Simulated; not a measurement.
# Geometry relaxation, with input and output: Eu (part 1 of 3)

Eu (1 atom in the cell), computed with DFT PBE, scalar-relativistic, plane waves, PAW, spin-polarised.

Figures and captions count atoms from 1; the log counts them from 0 in places.

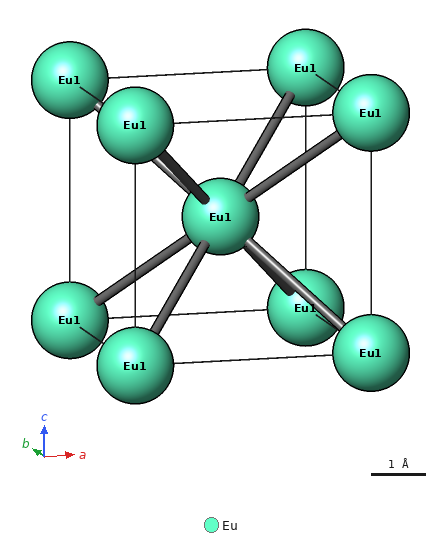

The structure as given in the input (ball-and-stick view of the cell 2 times as large as that of the calculation, set on its symmetry axes, seen slightly off an axis; atoms are numbered from 1 in the order of the input). Near neighbours in the crystal (not all of them lie inside the picture): Eu has 8 Eu at 3.99 Å.

The input:
```yaml
crystal:
  lattice:
    - [-2.305000149, 2.305000149, 2.305000149]
    - [2.305000149, -2.305000149, 2.305000149]
    - [2.305000149, 2.305000149, -2.305000149]
  atoms:
    - { symbol: Eu, position: [0.0, 0.0, 0.0], spin: 7.87 }
basis:
  ecutwfc: 420
kpoints:
  mp_grid: { grid: [14, 14, 14] }
hamiltonian:
  xc: pbe
scf:
  occupations: { method: gaussian, width: 0.1 }
output:
  forces: true
  stress: true
  eigenvalues: true
  populations: true
  write_density: true
  write_potential: true
  elf: true
  volumetric_format: npy
magnetization:
  spin_polarized: true
relax:
  adjacent_minimum: "off"
  f_tol: 0.005
  max_steps: 80
  cell: { stress_tol: 0.05 }
```

Machine: 4 threads of Arm Neoverse V2, 24 GiB of memory available, shared host.

Command:
```bash
dft run input.yaml --threads 4 --pin off --max-ram 10240MiB --backend cpu --events-out ev --progress --plain --runs-dir out
```

What the program printed:
```
Warning: where an SCF of this run starts from atoms to list the orders of its open shells, Eu (site 0, from 0) starts with 6.32 μB on its 4f shell and 0.68 μB on its 5d shell, in the place of the 7.87 μB that the deck gives it: its open shells can hold no more by Hund's first rule. To start from spheres of the given moment, type scf.initial_density.shell_occupations: []
Eu: projections on atomic orbitals take those of the free atom [Kr 4d10] 4f7 5s2 5p6 5d0 6s2, of charge +0.00 (hamiltonian.pseudopotentials.projection_atoms); the dataset's partial waves leave at most 1.0e-3 of an orbital's norm unspanned inside its sphere
Engine: dft, aarch64-unknown-linux-gnu
Pseudopotentials: kind: paw
Pseudopotential: Eu, paw, valence charge 17, recommended cutoff 420 eV (normal), Eu.paw
Functional definition: PBE
  parameter kappa = 0.804
  parameter beta = 0.06672455060314922
  exchange = pbe_x(kappa = kappa, mu = beta*pi^2/3)
  correlation = pbe_c(beta = beta)
Crystal: 1 atoms, lattice volume = 48.986 Å³
Basis set: ecut = 420 eV, 959 PW (Γ), exchange–correlation on 54×54×54 points (8 copies of the dense FFT grid, shifted against one another)
Bands: 17, of which v1, the nominal top of the filled ones, is band 9 counted from 1 (8 counted from 0)
Symmetry: 48 space group operations
Space group: Im-3m (ITA 229), of the structure as read, at distance tolerance 3.7e-5 Å
Magnetic group: BNS 229.140 (UNI 1642), of the structure as read, at distance tolerance 3.7e-5 Å
k-points: 104 of 2744
Non-local potential: Eu, projectors of the file, l = 0: 3, l = 1: 2, l = 2: 2, l = 3: 3
PAW form: soft (Blöchl's): semilocal exchange-correlation on the pseudo side does not see the compensation charge
PAW one-centre angular grid: Eu, 590 points (default); XC on 64 Gauss nodes
Initial density: superposition of atomic densities (chi_scale 0.1, normalization cell)
Starting moments: Σ|m| = 7.87 μB on 1 of 1 site
Initial wavefunctions: pseudopotential atomic-orbital guess
Functional: x = pbe(κ = 0.804, μ = 0.2195149727645171), c = pbe(β = 0.06672455060314922)
iter 1 solved again at ethr=2.33e-3 eV; its pass at ethr=3.10e-3 eV (dr2=3.95e-1 eV) is discarded
SCF iter   1: F=—  HF=-8765.286392 eV  |F-HF|=—  |Δ(HF+E_count)|=         —  Δρ=4.73e-2 (↑4.73e-2 ↓1.80e-2)  dr2=3.99e-1  dr2_m=4.53e-1  M=7.206 μB ∫|m|=7.206 μB  β_m=0.30  ethr=2.33e-3  ⟨swp⟩=1.0  Hψ=20838  notcnv=0
Mixer restart at iter 1: flushing history
preconditioner: auto → Kerker (q_TF=auto, 2.287 Å⁻¹)  [metal: Δε(μ)=0.007 eV  Ē_g=3.803 eV  σ=0.100 eV  W_gap=0.04  n_scr=12 (ndim 8)  ℏωp=15.9 eV  f_vac=0.000  D(μ)=5.53/eV (n_scr^D=78)]
spin=Collinear: Kerker preconditioning applied to the charge; magnetization (m = ρ↑ − ρ↓) channel mixes plain (no charge-response kernel on spin).
SCF iter   2: F=—  HF=-8765.628943 eV  |F-HF|=—  |Δ(HF+E_count)|=   3.43e-1  Δρ=2.95e-2 (↑2.95e-2 ↓1.26e-2)  dr2=1.35e-1  dr2_m=1.90e-1  M=7.207 μB ∫|m|=7.207 μB  β_m=0.47  ethr=2.33e-3  ⟨swp⟩=3.0  Hψ=6818  notcnv=0
SCF iter   3: F=—  HF=-8766.088424 eV  |F-HF|=—  |Δ(HF+E_count)|=   4.59e-1  Δρ=1.66e-2 (↑1.66e-2 ↓3.91e-3)  dr2=8.05e-2  dr2_m=4.35e-2  M=7.272 μB ∫|m|=7.272 μB  β_m=0.70  ethr=7.95e-4  ⟨swp⟩=2.5  Hψ=7806  notcnv=0  defer=26
SCF iter   4: F=—  HF=-8766.405762 eV  |F-HF|=—  |Δ(HF+E_count)|=   3.17e-1  Δρ=5.29e-3 (↑5.29e-3 ↓2.85e-3)  dr2=3.83e-2  dr2_m=1.86e-3  M=7.363 μB ∫|m|=7.363 μB  β_m=0.85  ethr=4.74e-4  ⟨swp⟩=2.9  Hψ=8866  notcnv=0  defer=26
SCF iter   5: F=—  HF=-8766.435818 eV  |F-HF|=—  |Δ(HF+E_count)|=   3.01e-2  Δρ=1.12e-3 (↑1.12e-3 ↓1.01e-3)  dr2=2.17e-3  dr2_m=1.10e-4  M=7.365 μB ∫|m|=7.365 μB  β_m=0.93  ethr=2.25e-4  ⟨swp⟩=2.5  Hψ=8179  notcnv=0  defer=32
SCF iter   6: F=—  HF=-8766.437790 eV  |F-HF|=—  |Δ(HF+E_count)|=   1.97e-3  Δρ=9.31e-4 (↑9.31e-4 ↓3.03e-4)  dr2=8.20e-4  dr2_m=1.00e-4  M=7.351 μB ∫|m|=7.351 μB  β_m=0.96  ethr=1.28e-5  ⟨swp⟩=2.0  Hψ=7010  notcnv=0  defer=32
SCF iter   7: F=—  HF=-8766.437951 eV  |F-HF|=—  |Δ(HF+E_count)|=   1.61e-4  Δρ=9.59e-5 (↑9.59e-5 ↓5.76e-5)  dr2=9.56e-6  dr2_m=1.17e-6  M=7.348 μB ∫|m|=7.348 μB  β_m=0.98  ethr=4.82e-6  ⟨swp⟩=2.0  Hψ=6218  notcnv=0  defer=32
SCF iter   8: F=—  HF=-8766.434841 eV  |F-HF|=—  |Δ(HF+E_count)|=   3.11e-3  Δρ=2.35e-5 (↑2.35e-5 ↓1.69e-5)  dr2=3.75e-7  dr2_m=7.68e-8  M=7.349 μB ∫|m|=7.349 μB  β_m=0.99  ethr=5.63e-8  ⟨swp⟩=2.0  Hψ=5358  notcnv=0  defer=32
SCF iter   9: F=—  HF=-8766.434842 eV  |F-HF|=—  |Δ(HF+E_count)|=   6.04e-7  Δρ=2.51e-5 (↑2.51e-5 ↓7.69e-6)  dr2=2.56e-7  dr2_m=8.61e-8  M=7.350 μB ∫|m|=7.350 μB  β_m=0.99  ethr=2.21e-9  ⟨swp⟩=2.1  Hψ=5366  notcnv=0  defer=32
SCF iter  10: F=—  HF=-8766.434843 eV  |F-HF|=—  |Δ(HF+E_count)|=   4.64e-7  Δρ=8.70e-6 (↑8.70e-6 ↓4.95e-6)  dr2=2.85e-8  dr2_m=1.50e-8  M=7.350 μB ∫|m|=7.350 μB  β_m=1.00  ethr=1.51e-9  ⟨swp⟩=2.0  Hψ=5191  notcnv=0  defer=32
SCF iter  11: F=-8766.434843 eV  HF=-8766.434843 eV  |F-HF|=6.98e-9  |Δ(HF+E_count)|=   1.76e-7  Δρ=2.05e-6 (↑2.05e-6 ↓1.96e-6)  dr2=1.71e-9  dr2_m=1.43e-9  M=7.351 μB ∫|m|=7.351 μB  ethr=1.68e-10  ⟨swp⟩=7.3  Hψ=19921  notcnv=0
SCF 1 converged in 11 iterations: F = -8766.434843 eV  dr2 = 1.71e-9
  greatest PAW one-centre occupation: 1.001 electrons in one spin orbital (limit 2), on the Eu atom at site 0 (counted from 0), in its partial waves of l = 0
relax step   1: F+E_penalty+E_count = -8766.43484274 eV  Δ(F+E_penalty+E_count) = +0.000e0 eV  max|allowed force component| = 0.000e0 eV/Å  Δτ_max = 0.0000 Å  P = -1.580 GPa  Ω = 48.986 Å³  (11 SCF iters, dr2 threshold 1.00e-7 eV, accepted)
Crystal: 1 atoms, lattice volume = 46.981 Å³
Basis set: ecut = 420 eV, 935 PW (Γ), exchange–correlation on 54×54×54 points (8 copies of the dense FFT grid, shifted against one another)
Initial density: handed on by an earlier stage of this run
Starting moments: Σ|m| = 7.87 μB on 1 of 1 site; this step starts from the density that it was given
Initial wavefunctions: those handed on with the density
iter 1 solved again at ethr=9.08e-6 eV; its pass at ethr=3.10e-3 eV (dr2=1.54e-3 eV) is discarded
SCF iter   1: F=—  HF=-8766.442655 eV  |F-HF|=—  |Δ(HF+E_count)|=         —  Δρ=7.10e-3 (↑7.10e-3 ↓5.73e-3)  dr2=1.52e-3  dr2_m=1.77e-2  M=7.374 μB ∫|m|=7.374 μB  β_m=0.30  ethr=9.08e-6  ⟨swp⟩=1.9  Hψ=19848  notcnv=0
preconditioner: auto → Kerker (q_TF=auto, 2.303 Å⁻¹)  [metal: Δε(μ)=0.004 eV  Ē_g=11.607 eV  σ=0.100 eV  W_gap=0.02  n_scr=12 (ndim 8)  ℏωp=21.0 eV  f_vac=0.000  D(μ)=1.65/eV (n_scr^D=12)]
spin=Collinear: Kerker preconditioning applied to the charge; magnetization (m = ρ↑ − ρ↓) channel mixes plain (no charge-response kernel on spin).
SCF iter   2: F=—  HF=-8766.447034 eV  |F-HF|=—  |Δ(HF+E_count)|=   4.38e-3  Δρ=4.84e-3 (↑4.84e-3 ↓4.24e-3)  dr2=5.27e-4  dr2_m=8.84e-3  M=7.366 μB ∫|m|=7.366 μB  β_m=0.65  ethr=8.94e-6  ⟨swp⟩=2.0  Hψ=4712  notcnv=0
SCF iter   3: F=—  HF=-8766.453051 eV  |F-HF|=—  |Δ(HF+E_count)|=   6.02e-3  Δρ=6.41e-4 (↑6.41e-4 ↓4.18e-4)  dr2=4.00e-5  dr2_m=1.17e-4  M=7.345 μB ∫|m|=7.345 μB  β_m=0.57  ethr=3.10e-6  ⟨swp⟩=2.0  Hψ=6416  notcnv=0
SCF iter   4: F=—  HF=-8766.453075 eV  |F-HF|=—  |Δ(HF+E_count)|=   2.36e-5  Δρ=3.53e-4 (↑3.53e-4 ↓2.10e-4)  dr2=6.43e-5  dr2_m=1.77e-5  M=7.339 μB ∫|m|=7.339 μB  β_m=0.79  ethr=2.35e-7  ⟨swp⟩=2.0  Hψ=5717  notcnv=0
SCF iter   5: F=—  HF=-8766.453262 eV  |F-HF|=—  |Δ(HF+E_count)|=   1.87e-4  Δρ=2.03e-4 (↑2.03e-4 ↓8.62e-5)  dr2=2.82e-5  dr2_m=4.60e-6  M=7.331 μB ∫|m|=7.331 μB  β_m=0.89  ethr=2.35e-7  ⟨swp⟩=2.0  Hψ=5228  notcnv=0
SCF iter   6: F=—  HF=-8766.453311 eV  |F-HF|=—  |Δ(HF+E_count)|=   4.86e-5  Δρ=6.22e-5 (↑6.22e-5 ↓3.61e-5)  dr2=4.46e-6  dr2_m=5.17e-7  M=7.326 μB ∫|m|=7.326 μB  β_m=0.95  ethr=1.66e-7  ⟨swp⟩=2.0  Hψ=5230  notcnv=0
SCF iter   7: F=—  HF=-8766.453314 eV  |F-HF|=—  |Δ(HF+E_count)|=   3.30e-6  Δρ=1.57e-5 (↑1.57e-5 ↓1.44e-5)  dr2=9.32e-8  dr2_m=7.72e-8  M=7.323 μB ∫|m|=7.323 μB  β_m=0.97  ethr=2.63e-8  ⟨swp⟩=2.0  Hψ=5230  notcnv=0
SCF iter   8: F=—  HF=-8766.453315 eV  |F-HF|=—  |Δ(HF+E_count)|=   8.27e-7  Δρ=1.20e-5 (↑1.20e-5 ↓5.94e-6)  dr2=5.08e-8  dr2_m=2.57e-8  M=7.322 μB ∫|m|=7.322 μB  β_m=0.99  ethr=5.48e-10  ⟨swp⟩=2.3  Hψ=5313  notcnv=0
SCF iter   9: F=-8766.453315 eV  HF=-8766.453315 eV  |F-HF|=9.61e-9  |Δ(HF+E_count)|=   3.00e-7  Δρ=6.78e-6 (↑6.78e-6 ↓2.73e-6)  dr2=1.55e-8  dr2_m=7.38e-9  M=7.322 μB ∫|m|=7.322 μB  ethr=2.99e-10  ⟨swp⟩=6.8  Hψ=19245  notcnv=0
SCF 2 converged in 9 iterations: F = -8766.453315 eV  dr2 = 1.55e-8
relax step   2: F+E_penalty+E_count = -8766.45331529 eV  Δ(F+E_penalty+E_count) = -1.847e-2 eV  max|allowed force component| = 0.000e0 eV/Å  Δτ_max = 0.0000 Å  P = -1.217 GPa  Ω = 46.981 Å³  energy of the carried Pulay correction = +9.030e-4 eV  (9 SCF iters, dr2 threshold 1.00e-7 eV, accepted)
Crystal: 1 atoms, lattice volume = 41.315 Å³
Basis set: ecut = 420 eV, 791 PW (Γ), exchange–correlation on 54×54×54 points (8 copies of the dense FFT grid, shifted against one another)
iter 1 solved again at ethr=4.91e-5 eV; its pass at ethr=3.10e-3 eV (dr2=8.35e-3 eV) is discarded
SCF iter   1: F=—  HF=-8766.375778 eV  |F-HF|=—  |Δ(HF+E_count)|=         —  Δρ=2.18e-2 (↑2.18e-2 ↓1.86e-2)  dr2=8.14e-3  dr2_m=1.54e-1  M=7.399 μB ∫|m|=7.399 μB  β_m=0.30  ethr=4.91e-5  ⟨swp⟩=1.4  Hψ=20028  notcnv=0
preconditioner: auto → Kerker (q_TF=auto, 2.353 Å⁻¹)  [metal: Δε(μ)=0.006 eV  Ē_g=11.760 eV  σ=0.100 eV  W_gap=0.04  n_scr=12 (ndim 8)  ℏωp=22.4 eV  f_vac=0.000  D(μ)=1.73/eV (n_scr^D=12)]
spin=Collinear: Kerker preconditioning applied to the charge; magnetization (m = ρ↑ − ρ↓) channel mixes plain (no charge-response kernel on spin).
SCF iter   2: F=—  HF=-8766.416918 eV  |F-HF|=—  |Δ(HF+E_count)|=   4.11e-2  Δρ=1.52e-2 (↑1.52e-2 ↓1.37e-2)  dr2=3.07e-3  dr2_m=7.89e-2  M=7.378 μB ∫|m|=7.378 μB  β_m=0.65  ethr=4.79e-5  ⟨swp⟩=2.0  Hψ=5390  notcnv=0
SCF iter   3: F=—  HF=-8766.472065 eV  |F-HF|=—  |Δ(HF+E_count)|=   5.51e-2  Δρ=1.06e-3 (↑1.06e-3 ↓1.06e-3)  dr2=3.17e-5  dr2_m=4.13e-4  M=7.305 μB ∫|m|=7.305 μB  β_m=0.62  ethr=1.81e-5  ⟨swp⟩=2.0  Hψ=7066  notcnv=0
SCF iter   4: F=—  HF=-8766.472835 eV  |F-HF|=—  |Δ(HF+E_count)|=         —  Δρ=1.29e-3 (↑1.29e-3 ↓6.26e-4)  dr2=7.65e-4  dr2_m=1.91e-4  M=7.288 μB ∫|m|=7.288 μB  β_m=0.62  ethr=1.87e-7  ⟨swp⟩=3.1  Hψ=7854  notcnv=0
Mixer restart at iter 4: flushing history
SCF iter   5: F=—  HF=-8766.474011 eV  |F-HF|=—  |Δ(HF+E_count)|=   1.18e-3  Δρ=5.51e-4 (↑5.51e-4 ↓3.91e-4)  dr2=1.76e-4  dr2_m=5.19e-5  M=7.276 μB ∫|m|=7.276 μB  β_m=0.81  ethr=1.87e-7  ⟨swp⟩=2.6  Hψ=7051  notcnv=0
SCF iter   6: F=—  HF=-8766.474608 eV  |F-HF|=—  |Δ(HF+E_count)|=   5.97e-4  Δρ=8.38e-4 (↑8.38e-4 ↓2.27e-4)  dr2=3.62e-4  dr2_m=6.42e-5  M=7.260 μB ∫|m|=7.260 μB  β_m=0.71  ethr=1.87e-7  ⟨swp⟩=2.0  Hψ=5626  notcnv=0
SCF iter   7: F=—  HF=-8766.474832 eV  |F-HF|=—  |Δ(HF+E_count)|=   2.23e-4  Δρ=1.38e-4 (↑7.76e-5 ↓1.38e-4)  dr2=2.53e-5  dr2_m=1.02e-6  M=7.247 μB ∫|m|=7.247 μB  β_m=0.86  ethr=1.87e-7  ⟨swp⟩=2.4  Hψ=6915  notcnv=0
SCF iter   8: F=—  HF=-8766.474839 eV  |F-HF|=—  |Δ(HF+E_count)|=   7.32e-6  Δρ=5.79e-5 (↑5.79e-5 ↓3.69e-5)  dr2=1.19e-6  dr2_m=5.51e-7  M=7.247 μB ∫|m|=7.247 μB  β_m=0.93  ethr=1.49e-7  ⟨swp⟩=2.4  Hψ=5769  notcnv=0
SCF iter   9: F=—  HF=-8766.474842 eV  |F-HF|=—  |Δ(HF+E_count)|=   3.51e-6  Δρ=1.50e-5 (↑1.50e-5 ↓1.47e-5)  dr2=3.75e-8  dr2_m=7.30e-8  M=7.245 μB ∫|m|=7.245 μB  β_m=0.96  ethr=6.97e-9  ⟨swp⟩=2.0  Hψ=5256  notcnv=0
SCF iter  10: F=—  HF=-8766.474843 eV  |F-HF|=—  |Δ(HF+E_count)|=   6.68e-7  Δρ=7.96e-6 (↑7.96e-6 ↓4.50e-6)  dr2=2.13e-8  dr2_m=1.06e-8  M=7.245 μB ∫|m|=7.245 μB  β_m=0.98  ethr=2.20e-10  ⟨swp⟩=2.5  Hψ=5436  notcnv=0
SCF iter  11: F=-8766.474843 eV  HF=-8766.474843 eV  |F-HF|=2.27e-8  |Δ(HF+E_count)|=   1.19e-7  Δρ=7.87e-6 (↑7.87e-6 ↓1.10e-6)  dr2=2.13e-8  dr2_m=6.29e-9  M=7.244 μB ∫|m|=7.244 μB  ethr=1.25e-10  ⟨swp⟩=7.3  Hψ=20731  notcnv=0
SCF 3 converged in 11 iterations: F = -8766.474843 eV  dr2 = 2.13e-8
  greatest PAW one-centre occupation: 1.002 electrons in one spin orbital (limit 2), on the Eu atom at site 0 (counted from 0), in its partial waves of l = 0
relax step   3: F+E_penalty+E_count = -8766.47484325 eV  Δ(F+E_penalty+E_count) = -2.153e-2 eV  max|allowed force component| = 0.000e0 eV/Å  Δτ_max = 0.0000 Å  P = +0.320 GPa  Ω = 41.315 Å³  energy of the carried Pulay correction = +3.843e-3 eV  (11 SCF iters, dr2 threshold 1.00e-7 eV, accepted)
Crystal: 1 atoms, lattice volume = 42.379 Å³
iter 1 solved again at ethr=1.34e-6 eV; its pass at ethr=3.10e-3 eV (dr2=2.27e-4 eV) is discarded
SCF iter   1: F=—  HF=-8766.470978 eV  |F-HF|=—  |Δ(HF+E_count)|=         —  Δρ=4.22e-3 (↑4.22e-3 ↓3.79e-3)  dr2=1.87e-4  dr2_m=6.21e-3  M=7.230 μB ∫|m|=7.230 μB  β_m=0.30  ethr=1.34e-6  ⟨swp⟩=2.1  Hψ=21611  notcnv=0
preconditioner: auto → Kerker (q_TF=auto, 2.343 Å⁻¹)  [metal: Δε(μ)=0.009 eV  Ē_g=11.687 eV  σ=0.100 eV  W_gap=0.05  n_scr=12 (ndim 8)  ℏωp=22.1 eV  f_vac=0.000  D(μ)=1.33/eV (n_scr^D=12)]
spin=Collinear: Kerker preconditioning applied to the charge; magnetization (m = ρ↑ − ρ↓) channel mixes plain (no charge-response kernel on spin).
SCF iter   2: F=—  HF=-8766.472718 eV  |F-HF|=—  |Δ(HF+E_count)|=   1.74e-3  Δρ=2.99e-3 (↑2.99e-3 ↓2.80e-3)  dr2=7.56e-5  dr2_m=3.24e-3  M=7.234 μB ∫|m|=7.234 μB  β_m=0.65  ethr=1.10e-6  ⟨swp⟩=2.0  Hψ=4385  notcnv=0
SCF iter   3: F=—  HF=-8766.475058 eV  |F-HF|=—  |Δ(HF+E_count)|=   2.34e-3  Δρ=1.71e-4 (↑1.43e-4 ↓1.71e-4)  dr2=6.61e-6  dr2_m=7.89e-6  M=7.247 μB ∫|m|=7.247 μB  β_m=0.77  ethr=4.45e-7  ⟨swp⟩=2.1  Hψ=5450  notcnv=0
SCF iter   4: F=—  HF=-8766.475099 eV  |F-HF|=—  |Δ(HF+E_count)|=   4.04e-5  Δρ=2.36e-4 (↑2.36e-4 ↓8.72e-5)  dr2=2.97e-5  dr2_m=5.10e-6  M=7.251 μB ∫|m|=7.251 μB  β_m=0.77  ethr=3.89e-8  ⟨swp⟩=2.0  Hψ=5319  notcnv=0
SCF iter   5: F=—  HF=-8766.475130 eV  |F-HF|=—  |Δ(HF+E_count)|=   3.10e-5  Δρ=7.55e-5 (↑7.55e-5 ↓4.34e-5)  dr2=5.89e-6  dr2_m=4.97e-7  M=7.253 μB ∫|m|=7.253 μB  β_m=0.89  ethr=3.89e-8  ⟨swp⟩=2.0  Hψ=5348  notcnv=0
SCF iter   6: F=—  HF=-8766.475137 eV  |F-HF|=—  |Δ(HF+E_count)|=   7.62e-6  Δρ=2.12e-5 (↑2.12e-5 ↓1.84e-5)  dr2=8.93e-7  dr2_m=4.15e-8  M=7.255 μB ∫|m|=7.255 μB  β_m=0.94  ethr=3.47e-8  ⟨swp⟩=2.0  Hψ=5305  notcnv=0
SCF iter   7: F=—  HF=-8766.475138 eV  |F-HF|=—  |Δ(HF+E_count)|=   1.23e-7  Δρ=8.63e-6 (↑8.63e-6 ↓6.97e-6)  dr2=4.83e-8  dr2_m=1.27e-8  M=7.255 μB ∫|m|=7.255 μB  β_m=0.97  ethr=5.25e-9  ⟨swp⟩=2.4  Hψ=5171  notcnv=0
SCF iter   8: F=-8766.475138 eV  HF=-8766.475138 eV  |F-HF|=3.41e-8  |Δ(HF+E_count)|=   1.16e-7  Δρ=1.10e-5 (↑1.10e-5 ↓2.01e-6)  dr2=4.25e-8  dr2_m=1.30e-8  M=7.256 μB ∫|m|=7.256 μB  ethr=2.84e-10  ⟨swp⟩=6.5  Hψ=18169  notcnv=0
SCF 4 converged in 8 iterations: F = -8766.475138 eV  dr2 = 4.25e-8
relax step   4: F+E_penalty+E_count = -8766.47513760 eV  Δ(F+E_penalty+E_count) = -2.943e-4 eV  max|allowed force component| = 0.000e0 eV/Å  Δτ_max = 0.0000 Å  P = -0.045 GPa  Ω = 42.379 Å³  energy of the carried Pulay correction = +3.241e-3 eV  (8 SCF iters, dr2 threshold 1.00e-7 eV, accepted)
Initial wavefunctions: pseudopotential atomic-orbital guess (no wavefunctions were taken with the density)
iter 1 solved again at ethr=5.32e-8 eV; its pass at ethr=3.10e-3 eV (dr2=9.04e-6 eV) is discarded
```

Time and hardware: the PBE cell relaxation behind this took 17 s of wall time on 4 threads of Arm Neoverse V2. The machine was shared, and the program was a development build.
